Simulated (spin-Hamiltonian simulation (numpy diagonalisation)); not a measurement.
# Energy levels of Mn²⁺ in a magnetic field

Levels of a spin Hamiltonian for Mn²⁺ with the field along y. Spin S = 5/2; g = 2.0096; D = −52.1 MHz.

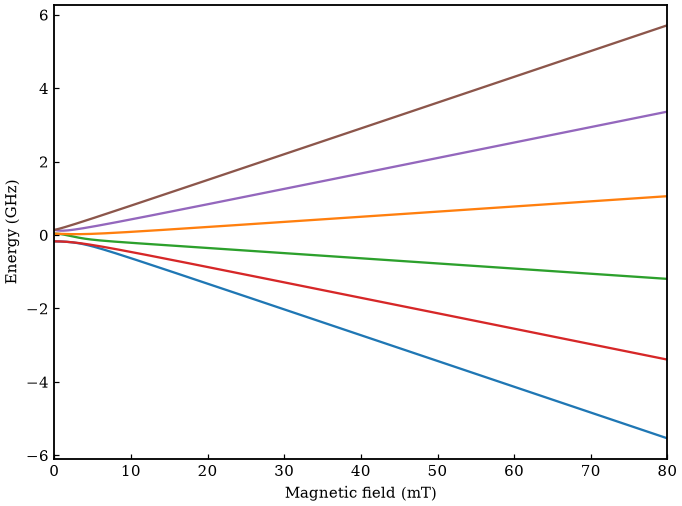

The diagram has 6 levels: 2S + 1 = 6 for the electron spin; the nucleus is left out. At zero field they fall into three groups between 0 and 313 MHz above the lowest. The splitting is the zero-field splitting of the electron spin. No allowed transition of 9.5 GHz occurs in this range of field. Levels 2 and 3, counted from below, come closest at 4.0 mT, where 141 MHz still part them. Levels 4 and 5, counted from below, come closest at 0.8 mT, where 87.0 MHz still part them.

Values given without a source come from calculations.
